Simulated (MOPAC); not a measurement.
Geometry relaxation, with input and output: C2H4F2Si (charge +1) (part 1 of 3)

- system: C2H4F2Si, charge +1, multiplicity 2
- method: MNDOD, unrestricted (MOPAC 23.2.5)

The geometry was optimised with MNDOD.

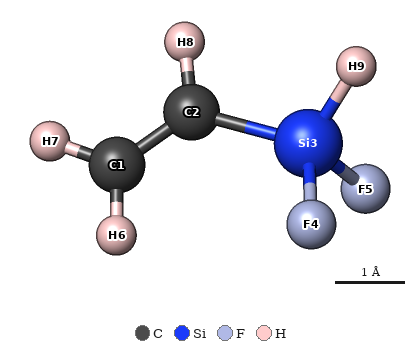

Figure 1. The structure as given in the input (ball-and-stick view, seen at a tilt; atoms are numbered from 1 in the order of the input).

**Results in brief**

| quantity | value |
| --- | --- |
| outcome | converged |
| total energy | −49.681937 hartree |
| dispersion energy | 0.000000 hartree |
| heat of formation | 48.14 kcal/mol |
| basis functions | 29 |
| largest force | 0.001 eV/Å |
| ⟨S²⟩ | 0.759 |
| hardware | 1 thread of Arm Neoverse N1, 54 GiB of memory available, shared host |
| peak memory | 0.074 GiB |

**Remarks**

MOPAC's energies along a path are heats of formation.

**Input file (c2h4f2si.mop)**
```
MNDOD GNORM=0.05 CYCLES=300 CHARGE=1 DISP UHF AUX(PRECISION=9) THREADS=1
job C2H4F2Si

C 0.602382 1 -0.710589 1 -1.313843 1
C -0.064130 1 -0.739758 1 -0.145656 1
Si -0.407356 1 0.678693 1 0.974244 1
F 0.756035 1 1.895294 1 0.856546 1
F -1.862246 1 1.435698 1 0.578491 1
H 1.041202 1 0.187579 1 -1.755858 1
H 0.762313 1 -1.602357 1 -1.923636 1
H -0.466269 1 -1.704972 1 0.209353 1
H -0.475965 1 0.243739 1 2.315381 1
```

Launched with:
```bash
mopac c2h4f2si.mop
```

**The program's output**
```
MOPAC v23.2.5
MNDOD CALCULATION RESULTS

 *  MNDOD      - The MNDOD Hamiltonian to be used
 *  UHF        - UNRESTRICTED HARTREE-FOCK CALCULATION
 *
 *
 *
 *                 CHARGE ON SYSTEM = +1
 *
 *
 *
 *  THREADS=1  - MULTI-THREADING NOT USED
 *  CYCLES=    - DO A MAXIMUM OF 300 STEPS
 *  GNORM      - EXIT WHEN GRADIENT NORM DROPS BELOW 0.050
 *  AUX        - OUTPUT AUXILIARY INFORMATION
 *  DISP       - PRINT DISPERSION AND HYDROGEN BOND ENERGIES
MNDOD GNORM=0.05 CYCLES=300 CHARGE=1 DISP UHF AUX(PRECISION=9) THREADS=1
 job C2H4F2Si

   ATOM   CHEMICAL          X               Y               Z
  NUMBER   SYMBOL      (ANGSTROMS)     (ANGSTROMS)     (ANGSTROMS)

     1       C          0.60238200  *  -0.71058900  *  -1.31384300  *
     2       C         -0.06413000  *  -0.73975800  *  -0.14565600  *
     3      Si         -0.40735600  *   0.67869300  *   0.97424400  *
     4       F          0.75603500  *   1.89529400  *   0.85654600  *
     5       F         -1.86224600  *   1.43569800  *   0.57849100  *
     6       H          1.04120200  *   0.18757900  *  -1.75585800  *
     7       H          0.76231300  *  -1.60235700  *  -1.92363600  *
     8       H         -0.46626900  *  -1.70497200  *   0.20935300  *
     9       H         -0.47596500  *   0.24373900  *   2.31538100  *

          CARTESIAN COORDINATES

    NO.       ATOM           X           Y           Z

     1         C          0.6024     -0.7106     -1.3138
     2         C         -0.0641     -0.7398     -0.1457
     3        Si         -0.4074      0.6787      0.9742
     4         F          0.7560      1.8953      0.8565
     5         F         -1.8622      1.4357      0.5785
     6         H          1.0412      0.1876     -1.7559
     7         H          0.7623     -1.6024     -1.9236
     8         H         -0.4663     -1.7050      0.2094
     9         H         -0.4760      0.2437      2.3154

           Empirical Formula: C2 H4 Si F2  =     9 atoms

      MOLECULAR POINT GROUP   :   C1

          UHF CALCULATION, NO. OF ALPHA ELECTRONS =   15
                           NO. OF BETA  ELECTRONS =   14

          Geometry optimization using EF

          DIAGONAL MATRIX USED AS START HESSIAN
```

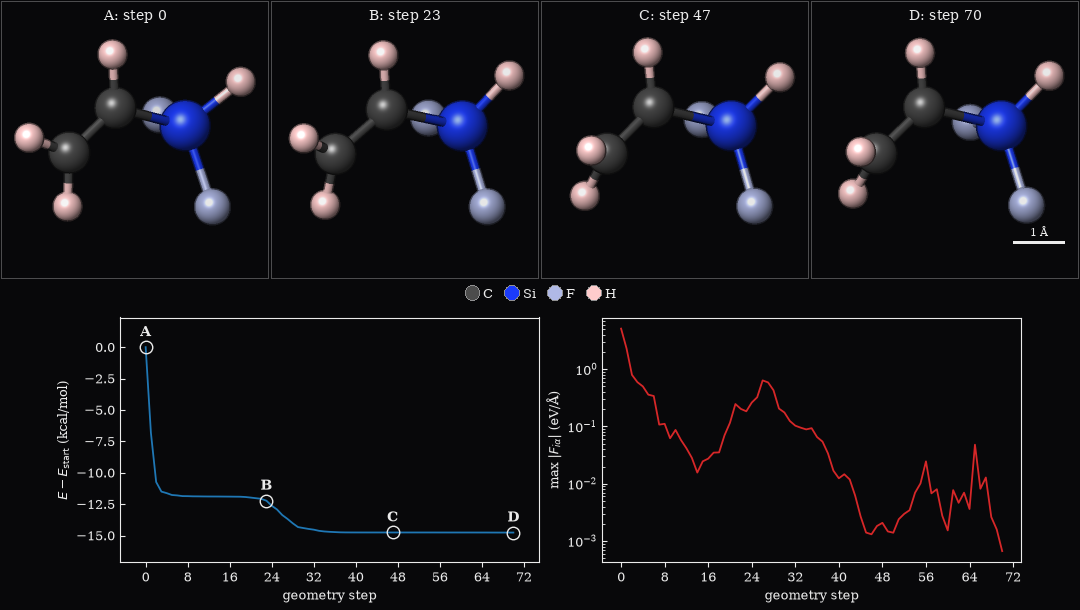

Figure 2. Frames of the relaxation (ball-and-stick view, seen at a tilt) above the curves, on which the letters mark them (steps are counted from 0).

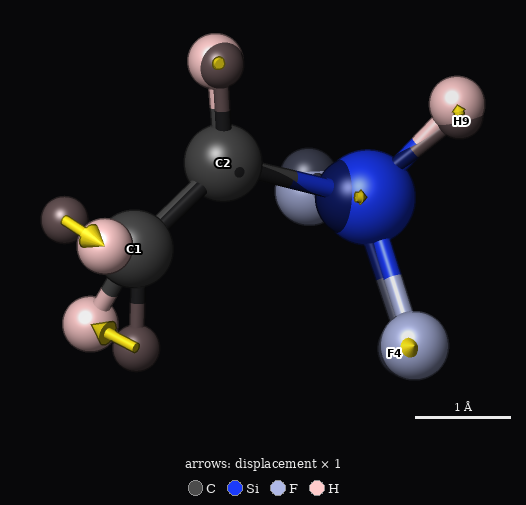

Figure 3. Start (faint) and end (solid) with the displacements as yellow arrows, at true length (ball-and-stick view, seen at a tilt). The two geometries are laid on each other by the best rigid fit. After 70 geometry steps the energy has fallen by 14.8 kcal/mol. Largest force component: 5.1 eV/Å at the start, 0.00067 eV/Å at the end. The atom that moves furthest after the best rigid fit is H6 (0.65 Å). By element the largest moves are H 0.65 Å, F 0.22 Å, Si 0.14 Å, C 0.06 Å. Among the contacts that change: C2–Si3 1.840 → 1.956 Å, C1–C2 1.345 → 1.402 Å, Si3–F4 1.687 → 1.670 Å, Si3–H9 1.412 → 1.395 Å. Among the angles that change: C2–Si3–F5 111.4° → 105.1°, C2–Si3–F4 112.6° → 106.5°, F4–Si3–H9 108.8° → 114.6°. (Atoms are counted from 1 in the order of the input.)

```
 CYCLE:     1 TIME:   0.016 TIME LEFT:  2.00D  GRAD.:   199.887 HEAT:  62.90434
 CYCLE:     2 TIME:   0.008 TIME LEFT:  2.00D  GRAD.:   114.832 HEAT:  56.07965
 CYCLE:     3 TIME:   0.004 TIME LEFT:  2.00D  GRAD.:    42.491 HEAT:  52.16785
 CYCLE:     4 TIME:   0.008 TIME LEFT:  2.00D  GRAD.:    24.815 HEAT:  51.40366
 CYCLE:     5 TIME:   0.004 TIME LEFT:  2.00D  GRAD.:    21.692 HEAT:  51.28302
 CYCLE:     6 TIME:   0.004 TIME LEFT:  2.00D  GRAD.:    16.056 HEAT:  51.13422
 CYCLE:     7 TIME:   0.008 TIME LEFT:  2.00D  GRAD.:    13.355 HEAT:  51.10156
 CYCLE:     8 TIME:   0.004 TIME LEFT:  2.00D  GRAD.:     4.365 HEAT:  51.04619
 CYCLE:     9 TIME:   0.004 TIME LEFT:  2.00D  GRAD.:     6.015 HEAT:  51.04160
 CYCLE:    10 TIME:   0.004 TIME LEFT:  2.00D  GRAD.:     3.054 HEAT:  51.02773
 CYCLE:    11 TIME:   0.004 TIME LEFT:  2.00D  GRAD.:     4.325 HEAT:  51.02464
 CYCLE:    12 TIME:   0.004 TIME LEFT:  2.00D  GRAD.:     3.684 HEAT:  51.01875
 CYCLE:    13 TIME:   0.004 TIME LEFT:  2.00D  GRAD.:     1.997 HEAT:  51.01532
 CYCLE:    14 TIME:   0.004 TIME LEFT:  2.00D  GRAD.:     1.688 HEAT:  51.01403
 CYCLE:    15 TIME:   0.004 TIME LEFT:  2.00D  GRAD.:     0.879 HEAT:  51.01215
 CYCLE:    16 TIME:   0.004 TIME LEFT:  2.00D  GRAD.:     1.236 HEAT:  51.00864
 CYCLE:    17 TIME:   0.004 TIME LEFT:  2.00D  GRAD.:     1.520 HEAT:  51.00577
 CYCLE:    18 TIME:   0.008 TIME LEFT:  2.00D  GRAD.:     1.585 HEAT:  51.00074
 CYCLE:    19 TIME:   0.004 TIME LEFT:  2.00D  GRAD.:     1.494 HEAT:  50.99705
 CYCLE:    20 TIME:   0.004 TIME LEFT:  2.00D  GRAD.:     3.313 HEAT:  50.97425
 CYCLE:    21 TIME:   0.008 TIME LEFT:  2.00D  GRAD.:     6.271 HEAT:  50.92843
 CYCLE:    22 TIME:   0.004 TIME LEFT:  2.00D  GRAD.:    12.913 HEAT:  50.87855
 CYCLE:    23 TIME:   0.008 TIME LEFT:  2.00D  GRAD.:    11.603 HEAT:  50.83066
 CYCLE:    24 TIME:   0.004 TIME LEFT:  2.00D  GRAD.:    10.136 HEAT:  50.67821
 CYCLE:    25 TIME:   0.004 TIME LEFT:  2.00D  GRAD.:    10.907 HEAT:  50.27843
 CYCLE:    26 TIME:   0.004 TIME LEFT:  2.00D  GRAD.:    14.241 HEAT:  49.98343
 CYCLE:    27 TIME:   0.004 TIME LEFT:  2.00D  GRAD.:    23.211 HEAT:  49.53954
 CYCLE:    28 TIME:   0.004 TIME LEFT:  2.00D  GRAD.:    23.199 HEAT:  49.22959
 CYCLE:    29 TIME:   0.012 TIME LEFT:  2.00D  GRAD.:    18.242 HEAT:  48.88282
 CYCLE:    30 TIME:   0.004 TIME LEFT:  2.00D  GRAD.:    10.109 HEAT:  48.57966
 CYCLE:    31 TIME:   0.004 TIME LEFT:  2.00D  GRAD.:     7.787 HEAT:  48.50565
 CYCLE:    32 TIME:   0.004 TIME LEFT:  2.00D  GRAD.:     6.921 HEAT:  48.43352
 CYCLE:    33 TIME:   0.004 TIME LEFT:  2.00D  GRAD.:     5.622 HEAT:  48.37413
 CYCLE:    34 TIME:   0.004 TIME LEFT:  2.00D  GRAD.:     5.264 HEAT:  48.28231
 CYCLE:    35 TIME:   0.004 TIME LEFT:  2.00D  GRAD.:     4.000 HEAT:  48.23168
 CYCLE:    36 TIME:   0.004 TIME LEFT:  2.00D  GRAD.:     5.111 HEAT:  48.20224
 CYCLE:    37 TIME:   0.004 TIME LEFT:  2.00D  GRAD.:     2.897 HEAT:  48.18168
 CYCLE:    38 TIME:   0.004 TIME LEFT:  2.00D  GRAD.:     2.801 HEAT:  48.16291
 CYCLE:    39 TIME:   0.008 TIME LEFT:  2.00D  GRAD.:     1.354 HEAT:  48.15592
 CYCLE:    40 TIME:   0.004 TIME LEFT:  2.00D  GRAD.:     0.787 HEAT:  48.15327
 CYCLE:    41 TIME:   0.004 TIME LEFT:  2.00D  GRAD.:     0.674 HEAT:  48.15219
 CYCLE:    42 TIME:   0.004 TIME LEFT:  2.00D  GRAD.:     0.554 HEAT:  48.15140
 CYCLE:    43 TIME:   0.004 TIME LEFT:  2.00D  GRAD.:     0.399 HEAT:  48.15119
 CYCLE:    44 TIME:   0.004 TIME LEFT:  2.00D  GRAD.:     0.314 HEAT:  48.15095
 CYCLE:    45 TIME:   0.004 TIME LEFT:  2.00D  GRAD.:     0.129 HEAT:  48.15089
 CYCLE:    46 TIME:   0.004 TIME LEFT:  2.00D  GRAD.:     0.083 HEAT:  48.15088
 CYCLE:    47 TIME:   0.000 TIME LEFT:  2.00D  GRAD.:     0.073 HEAT:  48.15086
 CYCLE:    48 TIME:   0.004 TIME LEFT:  2.00D  GRAD.:     0.095 HEAT:  48.15084
 CYCLE:    49 TIME:   0.004 TIME LEFT:  2.00D  GRAD.:     0.093 HEAT:  48.15083
 CYCLE:    50 TIME:   0.008 TIME LEFT:  2.00D  GRAD.:     0.094 HEAT:  48.15080
 CYCLE:    51 TIME:   0.004 TIME LEFT:  2.00D  GRAD.:     0.075 HEAT:  48.15079
 CYCLE:    52 TIME:   0.004 TIME LEFT:  2.00D  GRAD.:     0.114 HEAT:  48.15076
 CYCLE:    53 TIME:   0.004 TIME LEFT:  2.00D  GRAD.:     0.148 HEAT:  48.15075
 CYCLE:    54 TIME:   0.004 TIME LEFT:  2.00D  GRAD.:     0.167 HEAT:  48.15071
 CYCLE:    55 TIME:   0.004 TIME LEFT:  2.00D  GRAD.:     0.320 HEAT:  48.15057
 CYCLE:    56 TIME:   0.004 TIME LEFT:  2.00D  GRAD.:     0.464 HEAT:  48.15036
 CYCLE:    57 TIME:   0.004 TIME LEFT:  2.00D  GRAD.:     0.993 HEAT:  48.14919
 CYCLE:    58 TIME:   0.004 TIME LEFT:  2.00D  GRAD.:     0.354 HEAT:  48.14946
 CYCLE:    59 TIME:   0.008 TIME LEFT:  2.00D  GRAD.:     0.332 HEAT:  48.14855
 CYCLE:    60 TIME:   0.004 TIME LEFT:  2.00D  GRAD.:     0.126 HEAT:  48.14881
 CYCLE:    61 TIME:   0.004 TIME LEFT:  2.00D  GRAD.:     0.077 HEAT:  48.14868
 CYCLE:    62 TIME:   0.004 TIME LEFT:  2.00D  GRAD.:     0.340 HEAT:  48.14866
 CYCLE:    63 TIME:   0.004 TIME LEFT:  2.00D  GRAD.:     0.279 HEAT:  48.14820
 CYCLE:    64 TIME:   0.004 TIME LEFT:  2.00D  GRAD.:     0.255 HEAT:  48.14777
 CYCLE:    65 TIME:   0.004 TIME LEFT:  2.00D  GRAD.:     0.187 HEAT:  48.14722
 CYCLE:    66 TIME:   0.008 TIME LEFT:  2.00D  GRAD.:     2.364 HEAT:  48.14697
 CYCLE:    67 TIME:   0.004 TIME LEFT:  2.00D  GRAD.:     0.322 HEAT:  48.14483
 CYCLE:    68 TIME:   0.008 TIME LEFT:  2.00D  GRAD.:     0.510 HEAT:  48.14399
 CYCLE:    69 TIME:   0.004 TIME LEFT:  2.00D  GRAD.:     0.128 HEAT:  48.14395
 CYCLE:    70 TIME:   0.004 TIME LEFT:  2.00D  GRAD.:     0.068 HEAT:  48.14397
 CYCLE:    71 TIME:   0.004 TIME LEFT:  2.00D  GRAD.:     0.032 HEAT:  48.14398

     GRADIENT =  0.03200 IS LESS THAN CUTOFF =  0.05000

 -------------------------------------------------------------------------------
 MNDOD GNORM=0.05 CYCLES=300 CHARGE=1 DISP UHF AUX(PRECISION=9) THREADS=1
 job C2H4F2Si

     GEOMETRY OPTIMISED USING EIGENVECTOR FOLLOWING (EF).
     SCF FIELD WAS ACHIEVED

                              MNDOD CALCULATION

          FINAL HEAT OF FORMATION =         48.14398 KCAL/MOL =     201.43443 KJ/MOL

          TOTAL ENERGY            =     -31176.49741 KCAL/MOL = ELECTRONIC ENERGY + CORE-CORE REPULSION
          ENERGY OF ATOMS         =      31224.64139 KCAL/MOL
                              SUM =         48.14398 KCAL/MOL
          DISPERSION ENERGY       =          0.00000 KCAL/MOL
                              SUM =         48.14398 KCAL/MOL = FINAL HEAT OF FORMATION

          TOTAL ENERGY            =      -1351.91438 EV
          ELECTRONIC ENERGY       =      -3379.32888 EV
          CORE-CORE REPULSION     =       2027.41450 EV
          COSMO AREA              =        123.19 SQUARE ANGSTROMS
          COSMO VOLUME            =        112.84 CUBIC ANGSTROMS

          GRADIENT NORM           =          0.03200          =       0.01067 PER ATOM
          IONIZATION POTENTIAL    =         17.634173 EV
          ALPHA SOMO LUMO (EV)    =        -17.634 -7.909
          BETA  SOMO LUMO (EV)    =        -18.749 -8.726
          NO. OF ALPHA ELECTRONS  =         15
          NO. OF BETA  ELECTRONS  =         14
          MOLECULAR WEIGHT        =         94.1359         POINT GROUP:  C1

          MOLECULAR DIMENSIONS (Angstroms)

            Atom       Atom       Distance
            H     7    F     5     4.83412
            H     9    H     6     3.69701
            F     4    H     8     3.43334

          SCF CALCULATIONS        =         77

          WALL-CLOCK TIME         =      0.344 SECONDS
          COMPUTATION TIME        =      0.346 SECONDS

   ATOM   CHEMICAL          X               Y               Z
  NUMBER   SYMBOL      (ANGSTROMS)     (ANGSTROMS)     (ANGSTROMS)

     1       C          0.59910562  *  -0.70995594  *  -1.37952832  *
     2       C         -0.09493713  *  -0.73736496  *  -0.16122475  *
     3      Si         -0.43999498  *   0.74413178  *   1.06903411  *
     4       F          0.82489110  *   1.81822018  *   0.88461949  *
     5       F         -1.84622481  *   1.44860875  *   0.51866867  *
     6       H          0.45781454  *   0.07855813  *  -2.12982374  *
     7       H          1.33646608  *  -1.47991793  *  -1.64070281  *
     8       H         -0.49171810  *  -1.70533136  *   0.20294320  *
     9       H         -0.51983223  *   0.15336822  *   2.33078495  *

                             CARTESIAN COORDINATES

   1    C        0.599105617    -0.709955942    -1.379528324
   2    C       -0.094937131    -0.737364961    -0.161224748
   3   Si       -0.439994979     0.744131780     1.069034105
   4    F        0.824891098     1.818220185     0.884619489
   5    F       -1.846224806     1.448608749     0.518668671
   6    H        0.457814544     0.078558126    -2.129823741
   7    H        1.336466080    -1.479917926    -1.640702807
   8    H       -0.491718103    -1.705331357     0.202943203
   9    H       -0.519832231     0.153368218     2.330784946

           Empirical Formula: C2 H4 Si F2  =     9 atoms

      MOLECULAR POINT GROUP   :   C1

          ALPHA EIGENVALUES
 -50.56369 -49.61962 -42.94221 -30.33745 -24.17763 -22.86929 -22.61464 -22.31403
 -21.89846 -21.63983 -21.38149 -20.54989 -20.00590 -18.99208 -17.63417  -7.90890
  -4.36762  -3.13478  -2.89791  -2.76733  -2.43327  -2.17740  -2.12487  -1.78124
   7.72579   7.80823   8.40515   9.79760  11.00472

           BETA EIGENVALUES
 -50.54101 -49.59595 -41.86705 -29.60914 -24.09168 -22.62634 -22.53985 -22.23960
 -21.77453 -21.55442 -21.22559 -20.54296 -19.92747 -18.74939  -8.72628  -6.40093
  -4.17820  -3.01348  -2.77980  -2.49474  -2.15314  -1.99277  -1.83899  -1.69708
   7.72138   7.82805   8.43503   9.82253  11.00822

              NET ATOMIC CHARGES AND DIPOLE CONTRIBUTIONS

  ATOM NO.   TYPE          CHARGE      No. of ELECS.   s-Pop       p-Pop       d-Pop
    1          C           0.331725        3.6683     1.28426     2.38402
    2          C          -0.220896        4.2209     1.35082     2.87007
    3         Si           1.124369        2.8756     0.88263     1.45440     0.53860
    4          F          -0.257574        7.2576     1.82777     5.42981
    5          F          -0.244376        7.2444     1.82724     5.41713
    6          H           0.137227        0.8628     0.86277
    7          H           0.135784        0.8642     0.86422
    8          H           0.176456        0.8235     0.82354
    9          H          -0.182716        1.1827     1.18272
 DIPOLE           X         Y         Z       TOTAL
 POINT-CHG.     2.310    -5.967    -4.188     7.648
 HYBRID         0.075    -0.590    -0.361     0.696
 SUM            2.384    -6.557    -4.550     8.329

          ATOMIC ORBITAL ELECTRON POPULATIONS

     Atom    s        px        py        pz      x^2-y^2     xz        z^2       yz        xy
    1  C   1.28426   0.71535   0.83085   0.83782
    2  C   1.35082   0.76155   1.14933   0.95919
    3 Si   0.88263   0.42412   0.45752   0.57275   0.13082   0.09597   0.08127   0.10381   0.12674
    4  F   1.82777   1.75783   1.78399   1.88799
    5  F   1.82724   1.71949   1.83725   1.86039
    6  H   0.86277
    7  H   0.86422
    8  H   0.82354
    9  H   1.18272

                    (SZ)    =    0.500000
                    (S**2)  =    0.759119

          ATOMIC ORBITAL SPIN POPULATIONS

    Atom   Total    s     px     py     pz   x^2-y^2  xz     z^2    yz     xy
         Atomic
    1  C  0.3272  0.011  0.113  0.163  0.040
    2  C  0.6770  0.029  0.438  0.108  0.102
    3 Si -0.0116 -0.002 -0.002 -0.006 -0.004 -0.000  0.000  0.001  0.000  0.001
    4  F -0.0029 -0.000 -0.000 -0.002 -0.001
    5  F  0.0140  0.000  0.004  0.009  0.001
    6  H  0.0028  0.003
    7  H  0.0077  0.008
    8  H -0.0101 -0.010
    9  H -0.0042 -0.004

 *                    *
 * JOB ENDED NORMALLY *
 *                    *

 TOTAL JOB TIME:             0.35 SECONDS

 == MOPAC DONE ==
```

**Trajectory as extended XYZ (Å, eV, eV/Å), 51 of the 71 frames kept, from step=0 to step=70**
```
9
Properties=species:S:1:pos:R:3:forces:R:3 step=0 energy=2.72779
C     0.6024   -0.7106   -1.3138    2.8907  -0.1054  -5.1189
C    -0.0641   -0.7398   -0.1457   -2.4121  -1.2069   3.6632
Si   -0.4074    0.6787    0.9742   -1.0215   3.2796   2.4838
F     0.7560    1.8953    0.8565   -0.1791  -0.6485  -0.2794
F    -1.8622    1.4357    0.5785    0.5372  -0.5736  -0.2396
H     1.0412    0.1876   -1.7559    0.1406   0.2993  -0.1481
H     0.7623   -1.6024   -1.9236    0.0505  -0.2978  -0.2144
H    -0.4663   -1.7050    0.2094   -0.1418  -0.3770   0.1467
H    -0.4760    0.2437    2.3154    0.1355  -0.3696  -0.2932
```
